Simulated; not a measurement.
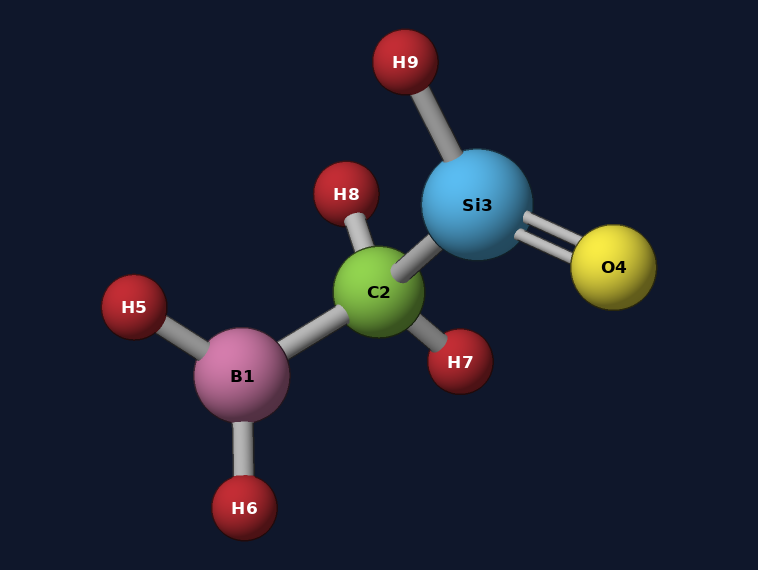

The questions are on Mulliken charges. Computed geometry: PBE0-D4/def2-TZVP optimisation. No frequency run is at hand to confirm it as a minimum. Properties computed with RKS PBE0-D4/def2-TZVP.

List the Mulliken charges.

```
atom  value (e)
  B1      −0.08
  C2      −0.31
 Si3       0.50
  O4      −0.49
  H5       0.03
  H6       0.04
  H7       0.16
  H8       0.15
  H9       0.00
```

Mulliken values depend strongly on the basis set and can even reverse the polarity of a bond.

Cost: the PBE0-D4/def2-TZVP relaxation behind this (9 atoms in its input) took 37 s of wall time on 2 threads of Arm Neoverse V2. The host was shared with other jobs. The program was a development build.
